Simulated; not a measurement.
**Loss of H2O: CH6GeO2 → CH4GeO + H2O**

Species: CH6GeO2 `C[O][GeH2][OH]`, singlet; CH4GeO `C[O][GeH]`, singlet; H2O (water) `O`, singlet. 

Shapes, held fixed at every level: PBE0-D4/def2-TZVP. Flexible molecules stand in one conformer, not always the lowest. Programs: an electronic-structure code. The zero-point and thermal change to 298 K, harmonic and unscaled (PBE0-D4/def2-TZVP), is -0.5 kJ/mol.

```tsv
level	kind	ΔH(298 K) (kJ/mol)	less CCSD(T)/def2-TZVPP
HF/def2-TZVPP	Hartree–Fock	+138.6	-2.2
r2SCAN-D4/def2-TZVPP	meta-GGA	+141.0	+0.2
BHLYP-D4/def2-TZVPP	global hybrid	+134.1	-6.7
PBE0-D4/def2-TZVPP	global hybrid	+132.3	-8.5
wB97M-V/def2-TZVPP	range-separated hybrid	+124.8	-16.0
MP2/def2-SVP	perturbation theory	+154.8	+14.0
MP2/def2-TZVPP	perturbation theory	+152.3	+11.5
CCSD(T)/def2-TZVPP	coupled cluster or CI	+140.8	0.0
```

The highest level, CCSD(T)/def2-TZVPP, gives ΔH(298 K) = +140.8 kJ/mol; the levels span +124.8 to +154.8. The column of differences is taken from that level and isn't an error. No measured value is set beside it here. Relativity is left out for Ge unless named. Correlated rows may include outer-core shells of Ge, which these sets cover unevenly.

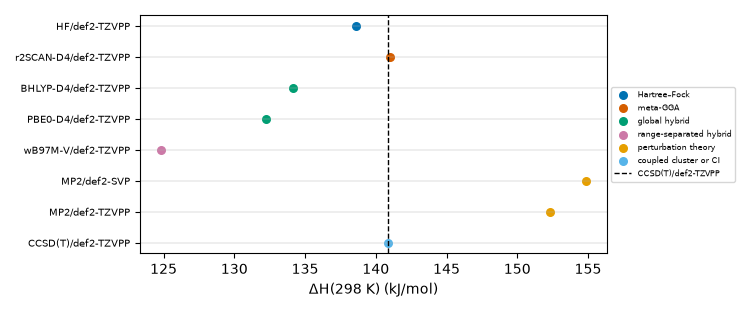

The values of the table, level by level.

Timing: 21 timed runs behind this (inputs of 3 to 10 atoms) needed 0.15 to 74 s of wall time each (median 2.4 s), on 2 to 4 threads (processor not recorded). Among them: PBE0-D4/def2-TZVPP single point (3 runs), 0.2 to 2.4 s each; PBE0-D4/def2-TZVP vibrational analysis (3 runs), 0.8 to 74 s each. This isn't a like-for-like benchmark. The program was a development build.
